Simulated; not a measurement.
# Random alloy of the zinc-blende GaP-GaAs line, x = 0.25 (64 atoms): from LDA to hybrid functionals, part 2 of 4

Aim: see how levels and forces of random alloy of the zinc-blende GaP-GaAs line, x = 0.25 (64 atoms) change from semilocal to hybrid functionals, and at what cost.

Kohn-Sham DFT, PBE, PAW (set soft_2), plane waves.

The cell: 32 Ga, 24 P and 8 As. The host structure and its lattice constant were typed by rule, without a check against the phase diagram. The Brillouin zone is sampled at Γ only, in a cell whose shortest periodic width is 11 Å.

So far. Step 2 (Plane-wave single point): The r.m.s. force component of 0.34 eV/Å and the pressure of 0.28 GPa set the scale for the differences below.

## (3) Functional HSE06

HSE06 mixes in a quarter of exact exchange at short range, which counters self-interaction, at a higher cost.

This step: Kohn-Sham DFT, HSE06, PAW (set soft_2), plane waves.

Input file input.yaml:

```yaml
crystal:
  lattice:
    - [11.14, 0.0, 0.0]
    - [0.0, 11.14, 0.0]
    - [0.0, 0.0, 11.14]
  atoms:
    [... the 64 atom lines of step 2 ...]
kpoints:
  mp_grid: { grid: [1, 1, 1] }
hamiltonian:
  xc: hse06
scf:
  occupations: { method: fermi_dirac, width: 0.025 }
output:
  forces: true
  stress: true
  populations: true
  dos:
    method: { smearing: { sigma: 0.08 } }
    de: 0.1
    projected: { site_lists: { As: [As], Ga: [Ga], P: [P] } }
  eigenvalues: true
```

Command:

```
$ dft run input.yaml --threads 4 --pin off --max-ram 8192MiB --backend cpu --events-out ev --progress --plain --runs-dir out
```

The log of the run:

```text
Warning: output.stress: scf.convergence.dr2_threshold = 1e-7 eV (the SCF's general default) is looser than the 1.6e-9 eV advised for a printed stress (1e-10 eV for each atom of the cell: 64, of which 16 are counted). What an SCF threshold leaves in a stress goes as its square root, and in the free energy as the threshold itself, and one threshold admits the most on a small cell: [...]
Warning: output.stress: scf.exx.energy_threshold = 1e-6 eV is looser than the 1.6e-7 eV advised for a stress under a hybrid functional (1e-8 eV for each atom of the cell: 64, of which 16 are counted). Every SCF of the exchange loop can meet its threshold on dr2 while the loop round them stops early: [...]
exact exchange: scf.exx.singularity resolves to wigner_seitz, which cuts the screened interaction at the faces of the exchange supercell's Wigner-Seitz cell, so that each pair interacts once, at the shortest of its separations (the periodic images that this leaves out come, [...]
[...]
Crystal: 64 atoms, lattice volume = 1382.470 Å³
Basis set: ecut = 420 eV, 27081 PW (Γ), exchange–correlation on 150×150×150 points (8 copies of the dense FFT grid, shifted against one another)
Bands: 394, of which v1, the nominal top of the filled ones, is band 328 counted from 1 (327 counted from 0)
Symmetry: 1 space group operations
[...]
k-points: 1
[...]
SCF iter   1: F=—  HF=-178061.801715 eV  |F-HF|=—  |Δ(HF+E_count)|=         —  Δρ=1.59e-3  dr2=2.10e-2  ethr=1.77e-3  ⟨swp⟩=12.0  Hψ=1628  notcnv=0
[...]
iter 5 solved again at ethr=1.47e-8 eV; its pass at ethr=1.51e-7 eV (dr2=9.63e-5 eV) is discarded
SCF iter   5: F=-178061.817210 eV  HF=-178061.817272 eV  |F-HF|=6.25e-5  |Δ(HF+E_count)|=   2.62e-5  Δρ=7.22e-5  dr2=1.21e-4  ethr=1.47e-8  ⟨swp⟩=6.0  Hψ=1636  notcnv=0  defer=8
eigensolver tolerance schedule calibrated: the retry pair's looser diagonalisation under-reported the residual by θ = 0.20 (0.20/decade); ethr = c·dr2/N_el runs at the constant in force after the calibration composes with the one it found (an armed cap, an earlier calibration), c = 2.5e-2
SCF 1 stopped early in 5 iterations: F = -178061.817210 eV  dr2 = 1.21e-4
[...]
Exchange kernel: α = 0.2500, screened, ω = 0.2079 Å⁻¹, Wigner–Seitz truncation, v(0) = 953.1081 eV·Å³, q-mesh 1×1×1, nearest image of the exchange supercell L = 11.14 Å, pair-density grid 50×50×50, without the augmentation charges, whose exchange is taken in its separable form (sized by the pseudopotential files, [...]
Frozen-core exchange: fock
SCF iter   1: F=—  HF=-178101.769202 eV  |F-HF|=—  |Δ(HF+E_count)|=         —  Δρ=1.27e-2  dr2=8.89e-1  ethr=1.84e-7  ⟨swp⟩=18.0  Hψ=2435  notcnv=0
[...]
SCF iter   7: F=—  HF=-178101.533937 eV  |F-HF|=—  |Δ(HF+E_count)|=   7.44e-3  Δρ=2.31e-4  dr2=4.44e-4  ethr=3.15e-9  ⟨swp⟩=6.0  Hψ=1696  notcnv=0  defer=5
SCF iter   8: F=-178101.533652 eV  HF=-178101.533657 eV  |F-HF|=5.63e-6  |Δ(HF+E_count)|=   2.79e-4  Δρ=2.42e-5  dr2=1.20e-5  ethr=3.15e-9  ⟨swp⟩=4.0  Hψ=1347  notcnv=0
SCF 2 stopped early in 8 iterations: F = -178101.533652 eV  dr2 = 1.20e-5
  Residual-converged pass: ⟨swp⟩=3.0  Hψ=812  notcnv=0  max |occ|·‖R‖ = 6.3e-6 eV (tolerance 6.7e-6 eV)  dr2=1.20e-5  dr2_onsite=8.81e-7  max |Δocc| = 0.0e0
hybrid outer 1: dexx = +3.018e-1 eV, tail = 9.01e-4 eV
[...]
Frozen-core exchange: fock
SCF iter   1: F=—  HF=-178101.528544 eV  |F-HF|=—  |Δ(HF+E_count)|=         —  Δρ=5.32e-5  dr2=6.77e-5  ethr=6.87e-7  ⟨swp⟩=14.0  Hψ=997  notcnv=0
[...]
SCF iter   7: F=—  HF=-178101.528574 eV  |F-HF|=—  |Δ(HF+E_count)|=   7.09e-8  Δρ=8.16e-7  dr2=3.13e-8  ethr=2.80e-12 (applied; sched 1.00e-12)  ⟨swp⟩=8.0  Hψ=1060  notcnv=0
SCF iter   8: F=-178101.528574 eV  HF=-178101.528574 eV  |F-HF|=1.95e-9  |Δ(HF+E_count)|=   5.91e-9  Δρ=2.10e-7  dr2=2.67e-9  ethr=3.12e-12 (applied; sched 1.00e-12)  ⟨swp⟩=3.0  Hψ=769  notcnv=0
SCF 3 converged in 8 iterations: F = -178101.528574 eV  dr2 = 2.67e-9
[...]
hybrid outer 2: dexx = +3.077e-5 eV, tail = 4.40e-7 eV, Δε = 2.43e-3 eV (about 6.49e-5 eV left of the loop's levels), ΔF = 4.53e-3 eV/Å (tail 6.77e-4)
[...]
Frozen-core exchange: fock
SCF iter   1: F=—  HF=-178101.528571 eV  |F-HF|=—  |Δ(HF+E_count)|=         —  Δρ=1.45e-6  dr2=3.41e-8  ethr=3.35e-10  ⟨swp⟩=20.0  Hψ=1179  notcnv=8
[...]
SCF iter   2: F=-178101.528571 eV  HF=-178101.528571 eV  |F-HF|=5.24e-9  |Δ(HF+E_count)|=  3.49e-10  Δρ=4.59e-7  dr2=1.09e-8  ethr=7.68e-12 (applied; sched 1.00e-12)  ⟨swp⟩=4.0  Hψ=1086  notcnv=0
SCF 4 converged in 2 iterations: F = -178101.528571 eV  dr2 = 1.09e-8
[...]
hybrid SCF converged: 3 outer / 18 inner (+5 warm-up), last move |dexx| = 1.83e-8 eV, tail = 2.40e-8 eV
Stability not checked: this state was not tested for a lower state beside it, because the functional holds exact exchange (a hybrid, or Hartree-Fock), whose exchange loop this test does not read (fock_operator; see scf.lower_state_search)
Free energy (F): -178101.528571 eV
Frozen-core exchange: fock
[...]
Internal energy: -178101.528571 eV  (E = F + TS)
E sigma→0 (E₀):  -178101.528571 eV
Fermi energy:    7.608481 eV
[...]
Σ components = -178101.528571   (vs F -178101.528571, Δ=-2.91e-11)
--- Forces (eV/Å), atoms counted from 1 ---
  atom   1  Ga    -0.93309856     0.62511919     0.38229797
  atom   2  P      0.42118219    -0.17303914     0.41801690
  atom   3  Ga    -0.41295032     0.24564095    -0.29898996
  atom   4  P      0.07308985    -0.14771100     0.50032818
[...]
atom  64  P     -0.01343608    -0.09705133    -0.01808925
  max |Σ_I F_I| component: 1.41e-4 eV/Å
--- Stress (GPa, compression-positive) ---
       -1.674633       0.087807      -0.099118
        0.087807      -1.652813       0.133641
       -0.099118       0.133641      -1.656069
  P = ⅓ Tr σ = -1.6612 GPa (-16.612 kbar)
--- Band table (eV) ---
[...]
--- Löwdin populations: 64 sites ---
  site symbol       q [e]
     0     Ga     12.8778
     1      P      5.0793
     2     Ga     12.8762
[...]
63      P      5.0844
  spilling = 0.002258 (of n_electrons = 656.000000)
```

Wall time 5.6 min (4 threads of AMD EPYC 7B13 (Zen 3), shared host); peak memory 4.4 GiB.

The program notes that the exchange threshold is loose for the stress and the SCF threshold is loose for the stress.

Forces differ from the reference by 13 meV/Å r.m.s., 3.9 % of their size; the pressure by -1.9 GPa and the gap by +0.98 eV. It took 5.6 min and 23 cycles; the reference's time can't be set against it, since the two runs asked for unlike analyses.

Read from the output:

```
free energy                                      : -178101.5286 eV
free energy per atom                             : -2782.8364 eV/atom
SCF cycles                                       : 23
pressure                                         : -1.661 GPa
r.m.s. force component                           : 0.3483 eV/Å
longest force                                    : 1.186 eV/Å
Fermi energy                                     : 7.608 eV
gap (highest filled to lowest empty level) : 2.12 eV
spilling of the projection                       : 0.002258
```

Length of the force by element:

```csv
element,coordination,atoms,mean length of the force (eV/Å),spread,least,most
As,all,8,0.466,0.147,0.343,0.760
Ga,all,32,0.643,0.305,0.0809,1.19
P,all,24,0.418,0.200,0.0996,0.900
```

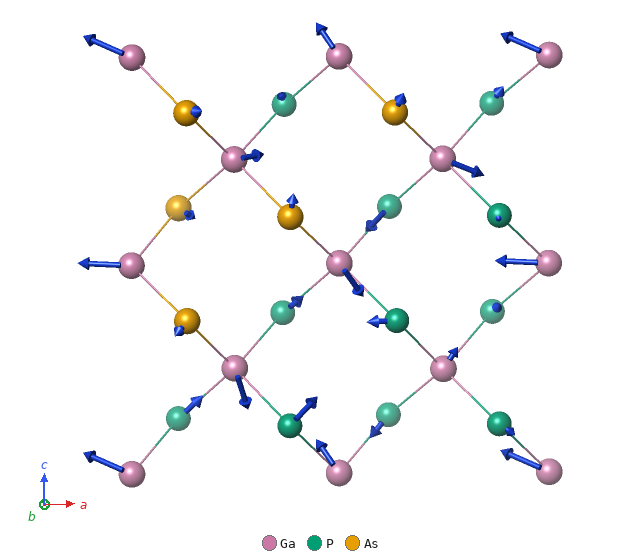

Forces as arrows; the longest in the cell is 1.19 eV/Å. Drawn is a slice 5 Å thick, seen along the normal of the ac plane.

Löwdin charges by element (they lack the spilled electrons, 0.023 e an atom on average):

```csv
element,coordination,atoms,mean charge (e),spread,least,most
As,all,8,-0.0639,0.0033,-0.0695,-0.0588
Ga,all,32,0.122,0.004,0.114,0.129
P,all,24,-0.0797,0.0043,-0.0871,-0.0718
```

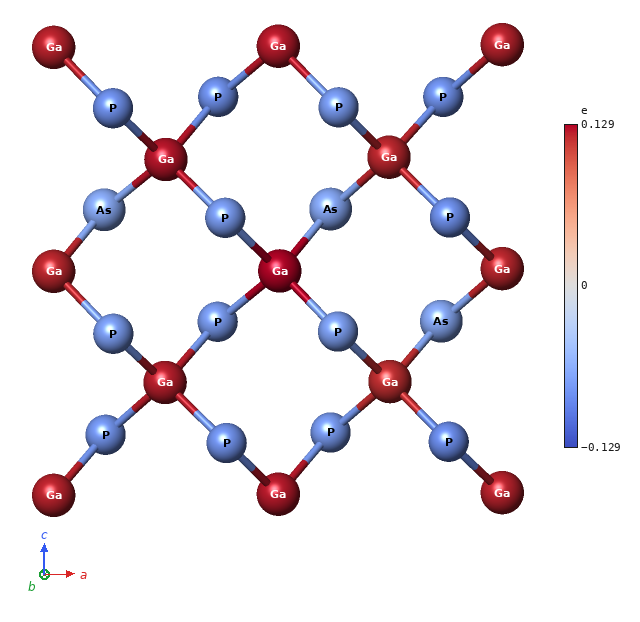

Atoms coloured by Löwdin charge. Drawn is a slice 5 Å thick, seen along the normal of the ac plane.

States in the cell by windows of 1 eV, zero at the Fermi level; the larger projections on atomic orbitals stand beside the total:

```csv
from (eV),to (eV),total,P p,Ga p,Ga s,As p
-10,-9,0.0,0.0,0.0,0.0,0.0
-9,-8,20.1,6.5,1.5,8.9,2.8
-8,-7,7.1,2.4,0.4,3.3,0.7
-7,-6,22.9,7.6,2.5,7.4,2.5
-6,-5,10.3,3.7,0.5,2.8,1.3
-5,-4,49.8,22.6,17.2,1.7,7.2
-4,-3,11.9,6.1,4.0,0.0,1.8
-3,-2,63.9,35.5,16.7,0.0,11.0
-2,-1,5.5,3.6,0.6,0.0,1.2
-1,0,0.5,0.3,0.1,0.0,0.1
0,1,0.4,0.0,0.0,0.2,0.0
1,2,33.6,4.0,10.9,8.9,1.3
2,3,24.0,4.3,8.4,5.2,1.3
3,4,18.0,2.5,7.5,1.7,0.8
4,5,40.0,10.3,14.8,4.5,2.8
```

The curve was stored every 0.10 eV, coarse against its broadening of 0.08 eV, so these counts are rough.

Between -26 and -10 eV lie 384 more states.

The stored curve holds about 576 of the 656 electrons; the rest, give or take the few that broadening carries across the Fermi level, lie in deeper levels below its range.

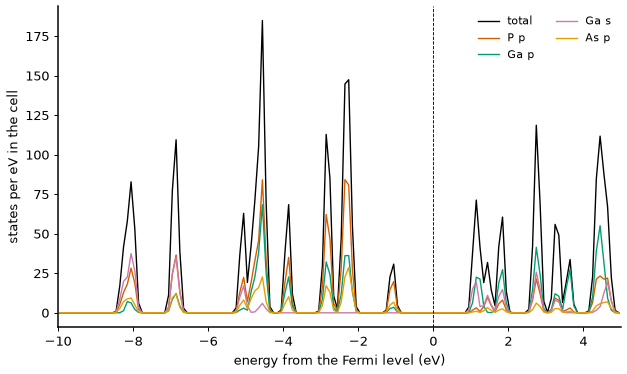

Total and projected density of states, with the broadening of the input.

The levels nearest the highest filled one (over half full), pooled over k-points and spins:

```csv
level less the highest filled one (eV),occupation
-1.15,2
-1.14,2
-1.12,2
-0.0461,2
-0.0419,2
0,2
2.12,0
2.17,0
2.18,0
2.19,0
2.21,0
2.24,0
```

## (4) Functional r2SCAN (500 eV)

The meta-GGA r2SCAN uses the kinetic energy density as well as the density and its gradient. Besides, the cutoff goes from 420 to 500 eV.

This step: Kohn-Sham DFT, r2SCAN, PAW (set soft_2), plane waves.

input.yaml: that of step 3 with these lines changed.

```diff
@@ -10,3 +10,3 @@
 hamiltonian:
-  xc: hse06
+  xc: r2scan
 scf:
```

The log of the run:

```text
[...]
Crystal: 64 atoms, lattice volume = 1382.470 Å³
Basis set: ecut = 500 eV, 35033 PW (Γ), exchange–correlation on 360×360×360 points (64 copies of the dense FFT grid, shifted against one another)
Bands: 394, of which v1, the nominal top of the filled ones, is band 328 counted from 1 (327 counted from 0)
Symmetry: 1 space group operations
[...]
k-points: 1
[...]
SCF iter   1: F=—  HF=-178450.903656 eV  |F-HF|=—  |Δ(HF+E_count)|=         —  Δρ=9.25e-3  dr2=5.14e-1  dr2_τ=2.06e-1  ethr=1.77e-3  ⟨swp⟩=7.0  Hψ=1482  notcnv=0  defer=16
[...]
SCF iter   8: F=—  HF=-178451.261431 eV  |F-HF|=—  |Δ(HF+E_count)|=   5.91e-7  Δρ=3.82e-6  dr2=3.90e-7  dr2_τ=3.96e-9  ethr=3.30e-10  ⟨swp⟩=2.0  Hψ=624  notcnv=0  defer=55
SCF iter   9: F=-178451.261431 eV  HF=-178451.261431 eV  |F-HF|=2.53e-8  |Δ(HF+E_count)|=   7.48e-8  Δρ=1.53e-6  dr2=3.17e-8  dr2_τ=6.06e-10  ethr=1.52e-11  ⟨swp⟩=15.0  Hψ=2566  notcnv=0
SCF 1 converged in 9 iterations: F = -178451.261431 eV  dr2 = 3.17e-8
[...]
SCF converged after 9 iterations
Free energy (F): -178451.261431 eV
[...]
Internal energy: -178451.261431 eV  (E = F + TS)
E sigma→0 (E₀):  -178451.261431 eV
Fermi energy:    7.612938 eV
[...]
Σ components = -178451.261431   (vs F -178451.261431, Δ=0.00e0)
--- Forces (eV/Å), atoms counted from 1 ---
  atom   1  Ga    -0.89880123     0.60401417     0.37048159
  atom   2  P      0.40391808    -0.16518906     0.40462686
  atom   3  Ga    -0.39906914     0.23689636    -0.28801691
  atom   4  P      0.07541335    -0.14533998     0.48222952
[...]
atom  64  P     -0.01228368    -0.09599247    -0.01876368
  max |Σ_I F_I| component: 8.64e-6 eV/Å
--- Stress (GPa, compression-positive) ---
       -2.249176       0.080487      -0.090942
        0.080487      -2.230318       0.123854
       -0.090942       0.123854      -2.232614
  P = ⅓ Tr σ = -2.2374 GPa (-22.374 kbar)
--- Band table (eV) ---
[...]
--- Löwdin populations: 64 sites ---
  site symbol       q [e]
     0     Ga     12.8939
     1      P      5.0561
     2     Ga     12.8976
[...]
63      P      5.0621
  spilling = 0.002357 (of n_electrons = 656.000000)
```

Run time: 58 s. Hardware: 4 threads; peak memory 4.3 GiB; 3.5 min of CPU time.

Forces differ from the reference by 12 meV/Å r.m.s., 3.5 % of their size; the pressure by -2.5 GPa and the gap by +0.51 eV. It took 58 s and 9 cycles; the reference's time can't be set against it, since the two runs asked for unlike analyses.

## (5) Functional LDA

LDA has no gradient correction and tends to overbind.

This step: Kohn-Sham DFT, LDA, PAW (set soft_2), plane waves.

input.yaml: that of step 4 with these lines changed.

```diff
@@ -10,3 +10,3 @@
 hamiltonian:
-  xc: r2scan
+  xc: lda
 scf:
```

The log of the run:

```text
[...]
Crystal: 64 atoms, lattice volume = 1382.470 Å³
Basis set: ecut = 420 eV, 27081 PW (Γ)
Bands: 394, of which v1, the nominal top of the filled ones, is band 328 counted from 1 (327 counted from 0)
Symmetry: 1 space group operations
[...]
k-points: 1
[...]
SCF iter   1: F=—  HF=-174252.574811 eV  |F-HF|=—  |Δ(HF+E_count)|=         —  Δρ=4.40e-3  dr2=2.07e-1  ethr=1.77e-3  ⟨swp⟩=7.0  Hψ=1753  notcnv=0
[...]
SCF iter   7: F=—  HF=-174252.487435 eV  |F-HF|=—  |Δ(HF+E_count)|=   4.60e-8  Δρ=5.53e-6  dr2=9.26e-7  ethr=1.19e-9  ⟨swp⟩=3.0  Hψ=670  notcnv=0  defer=55
SCF iter   8: F=-174252.487434 eV  HF=-174252.487434 eV  |F-HF|=7.63e-9  |Δ(HF+E_count)|=   1.40e-7  Δρ=1.76e-6  dr2=5.46e-8  ethr=1.52e-11  ⟨swp⟩=13.0  Hψ=2883  notcnv=0
SCF 1 converged in 8 iterations: F = -174252.487434 eV  dr2 = 5.46e-8
[...]
SCF converged after 8 iterations
Free energy (F): -174252.487434 eV
[...]
Internal energy: -174252.487434 eV  (E = F + TS)
E sigma→0 (E₀):  -174252.487434 eV
Entropy (-TS):   -0.000000 eV (-0.000 meV/atom)
Fermi energy:    7.203113 eV
[...]
Σ components = -174252.487434   (vs F -174252.487434, Δ=0.00e0)
--- Forces (eV/Å), atoms counted from 1 ---
  atom   1  Ga    -0.83949849     0.56594492     0.34659934
  atom   2  P      0.37294050    -0.15568456     0.37414743
  atom   3  Ga    -0.37397690     0.22153413    -0.26927269
  atom   4  P      0.07318620    -0.13018540     0.44422564
[...]
atom  64  P     -0.01401098    -0.09072173    -0.01566515
  max |Σ_I F_I| component: 2.70e-5 eV/Å
--- Stress (GPa, compression-positive) ---
       -4.667878       0.071545      -0.081170
        0.071545      -4.650844       0.111783
       -0.081170       0.111783      -4.653374
  P = ⅓ Tr σ = -4.6574 GPa (-46.574 kbar)
--- Band table (eV) ---
[...]
--- Löwdin populations: 64 sites ---
  site symbol       q [e]
     0     Ga     12.9593
     1      P      4.9934
     2     Ga     12.9657
[...]
63      P      5.0003
  spilling = 0.002121 (of n_electrons = 656.000000)
```

Run time: 22 s. Hardware: 4 threads; peak memory 1.8 GiB; 77 s of CPU time.

Forces differ from the reference by 31 meV/Å r.m.s., 9.0 % of their size; the pressure by -4.9 GPa and the gap by -0.23 eV.

## (6) Functional PBE0

PBE0 mixes in a quarter of exact exchange at all ranges.

This step: Kohn-Sham DFT, PBE0, PAW (set soft_2), plane waves.

input.yaml: that of step 5 with these lines changed.

```diff
@@ -10,3 +10,3 @@
 hamiltonian:
-  xc: lda
+  xc: pbe0
 scf:
```

The log of the run:

```text
[...]
Crystal: 64 atoms, lattice volume = 1382.470 Å³
Basis set: ecut = 420 eV, 27081 PW (Γ), exchange–correlation on 150×150×150 points (8 copies of the dense FFT grid, shifted against one another)
Bands: 394, of which v1, the nominal top of the filled ones, is band 328 counted from 1 (327 counted from 0)
Symmetry: 1 space group operations
[...]
k-points: 1
[...]
SCF iter   1: F=—  HF=-178061.802848 eV  |F-HF|=—  |Δ(HF+E_count)|=         —  Δρ=1.55e-3  dr2=2.12e-2  ethr=1.77e-3  ⟨swp⟩=12.0  Hψ=1635  notcnv=0
[...]
SCF iter   5: F=-178061.817611 eV  HF=-178061.817674 eV  |F-HF|=6.33e-5  |Δ(HF+E_count)|=   1.93e-5  Δρ=6.88e-5  dr2=1.19e-4  ethr=1.42e-8  ⟨swp⟩=6.0  Hψ=1635  notcnv=0  defer=8
[...]
SCF 1 stopped early in 5 iterations: F = -178061.817611 eV  dr2 = 1.19e-4
[...]
Frozen-core exchange: fock
SCF iter   1: F=—  HF=-178106.886222 eV  |F-HF|=—  |Δ(HF+E_count)|=         —  Δρ=1.19e-2  dr2=7.80e-1  ethr=1.81e-7  ⟨swp⟩=18.0  Hψ=2410  notcnv=0
[...]
SCF iter   7: F=—  HF=-178106.828087 eV  |F-HF|=—  |Δ(HF+E_count)|=   1.14e-2  Δρ=2.82e-4  dr2=5.44e-4  ethr=4.21e-9  ⟨swp⟩=6.0  Hψ=1702  notcnv=0  defer=4
SCF iter   8: F=-178106.827768 eV  HF=-178106.827777 eV  |F-HF|=8.86e-6  |Δ(HF+E_count)|=   3.10e-4  Δρ=3.10e-5  dr2=3.04e-5  ethr=4.21e-9  ⟨swp⟩=4.0  Hψ=1325  notcnv=0
SCF 2 stopped early in 8 iterations: F = -178106.827768 eV  dr2 = 3.04e-5
[...]
hybrid outer 1: dexx = +4.049e-1 eV, tail = 1.05e-3 eV
Frozen-core exchange: fock
SCF iter   1: F=—  HF=-178106.823187 eV  |F-HF|=—  |Δ(HF+E_count)|=         —  Δρ=5.61e-5  dr2=7.56e-5  ethr=7.97e-7  ⟨swp⟩=14.0  Hψ=987  notcnv=0
[...]
SCF iter   7: F=—  HF=-178106.823236 eV  |F-HF|=—  |Δ(HF+E_count)|=   1.48e-7  Δρ=9.27e-7  dr2=4.38e-8  ethr=2.85e-12 (applied; sched 1.00e-12)  ⟨swp⟩=11.0  Hψ=943  notcnv=0
SCF iter   8: F=-178106.823236 eV  HF=-178106.823236 eV  |F-HF|=6.98e-10  |Δ(HF+E_count)|=   9.92e-9  Δρ=2.22e-7  dr2=2.40e-9  ethr=2.84e-12 (applied; sched 1.00e-12)  ⟨swp⟩=5.0  Hψ=808  notcnv=0
SCF 3 converged in 8 iterations: F = -178106.823236 eV  dr2 = 2.40e-9
[...]
Frozen-core exchange: fock
SCF iter   1: F=—  HF=-178106.823234 eV  |F-HF|=—  |Δ(HF+E_count)|=         —  Δρ=1.55e-6  dr2=3.14e-8  ethr=3.87e-10  ⟨swp⟩=10.0  Hψ=2004  notcnv=0
[...]
SCF iter   2: F=-178106.823234 eV  HF=-178106.823234 eV  |F-HF|=6.40e-10  |Δ(HF+E_count)|=   9.52e-9  Δρ=3.03e-7  dr2=6.98e-9  ethr=6.17e-12 (applied; sched 1.00e-12)  ⟨swp⟩=3.0  Hψ=861  notcnv=0
SCF 4 converged in 2 iterations: F = -178106.823234 eV  dr2 = 6.98e-9
[...]
Free energy (F): -178106.823234 eV
Frozen-core exchange: fock
[...]
Internal energy: -178106.823234 eV  (E = F + TS)
E sigma→0 (E₀):  -178106.823234 eV
Fermi energy:    7.593264 eV
[...]
Σ components = -178106.823234   (vs F -178106.823234, Δ=-2.91e-11)
--- Forces (eV/Å), atoms counted from 1 ---
  atom   1  Ga    -0.93629093     0.62760731     0.38404228
  atom   2  P      0.42283846    -0.17316934     0.42024701
  atom   3  Ga    -0.41443273     0.24670491    -0.30008242
  atom   4  P      0.07392418    -0.14920085     0.50276742
[...]
atom  64  P     -0.01330617    -0.09765136    -0.01875307
  max |Σ_I F_I| component: 1.37e-4 eV/Å
--- Stress (GPa, compression-positive) ---
       -1.919813       0.087722      -0.098949
        0.087722      -1.897883       0.133517
       -0.098949       0.133517      -1.901087
  P = ⅓ Tr σ = -1.9063 GPa (-19.063 kbar)
--- Band table (eV) ---
[...]
--- Löwdin populations: 64 sites ---
  site symbol       q [e]
     0     Ga     12.8775
     1      P      5.0799
     2     Ga     12.8758
[...]
63      P      5.0852
  spilling = 0.002254 (of n_electrons = 656.000000)
```

It took 6 min on 4 threads; peak memory 4.4 GiB.

Forces differ from the reference by 14 meV/Å r.m.s., 4.2 % of their size; the pressure by -2.2 GPa and the gap by +1.7 eV. It took 6 min and 23 cycles; the reference's time can't be set against it, since the two runs asked for unlike analyses.

(Continued in part 3 of 4.)

[Logs are printed without paths, hosts, clocks, repeated set-up lines and the standing remarks that a program may print on its own settings, such as how far it seeks lower states.]

[Hosts, paths, dates, database ids (printed as entryN), source tags and the programs' standing remarks are cut or masked in the printed files.]
